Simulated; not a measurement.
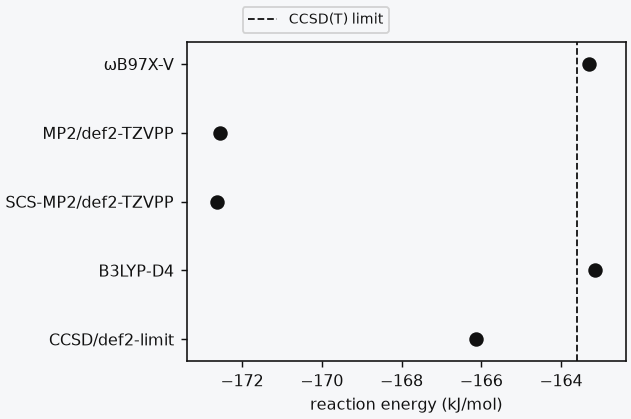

Electronic reaction energy of AlSiNH₆ ([NH2][AlH][SiH3]) + HCl (Cl) → AlNH₃Cl ([NH2][AlH][Cl]) + SiH₄ ([SiH4]) (SMILES in brackets) at several levels (functionals in def2-TZVPP unless a basis is named), isolated molecules at PBE0-D4 triple-zeta geometries, minima by their frequencies, no zero-point or thermal terms. The line is frozen-core CCSD(T) at the basis limit (MP2 extrapolated from triple and quadruple zeta, plus CCSD(T) less MP2 in a smaller set). The distance of MP2/def2-TZVPP and SCS-MP2/def2-TZVPP to the limit includes basis error.

**What range do the values span, the line included?**

From −172.6 kJ/mol (SCS-MP2/def2-TZVPP) to −163.1 kJ/mol (B3LYP-D4).

**What do zero-point energy and temperature add?**

Zero-point change 3.8 kJ/mol; at 298.15 K and 1 bar the CCSD(T) limit plus thermal terms gives an enthalpy of reaction of −162.5 and a free energy of −157.5 kJ/mol (harmonic PBE0-D4 modes, ideal gas).
